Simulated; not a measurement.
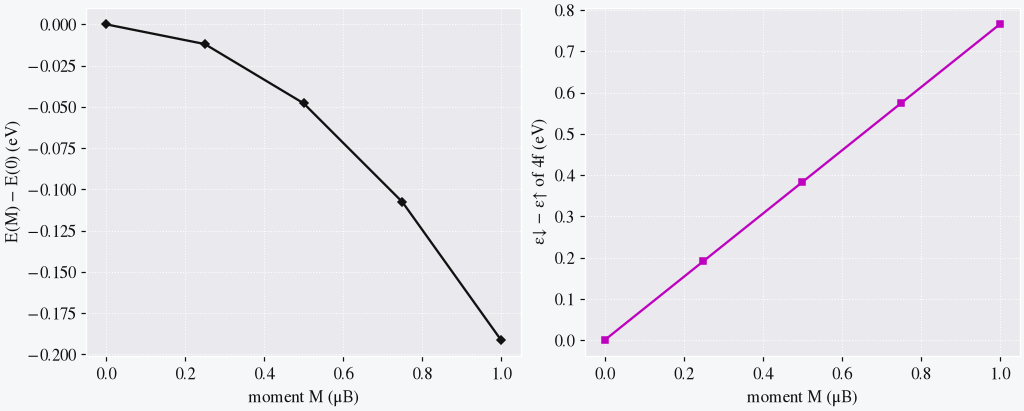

For Tm in [Xe] 4f13 6s2, the spin moment of the 4f shell is fixed at a series of values. Method: scalar-relativistic Kohn-Sham, PBE, spin-polarised, spherical densities, point nucleus; computed with the in-house radial solver. The plot shows the energy and the exchange splitting.

What is the spin-polarisation energy, and which exchange integral follows?

Answer. The energy falls with the moment, to −0.191 eV at M = 1 μB, the largest moment run; with one electron or hole in the shell the exact energy would hardly depend on M, so most of the fall is the functional's fractional-spin error. A fit E = −I M²/4 gives an exchange integral I of about 0.77 eV, and the exchange splitting grows nearly in proportion to M, to 0.765 eV (0.77 eV per μB).

Cost: 5 timed runs behind this needed 0.65 to 0.77 s of wall time each (median 0.76 s), on one thread (processor not recorded).
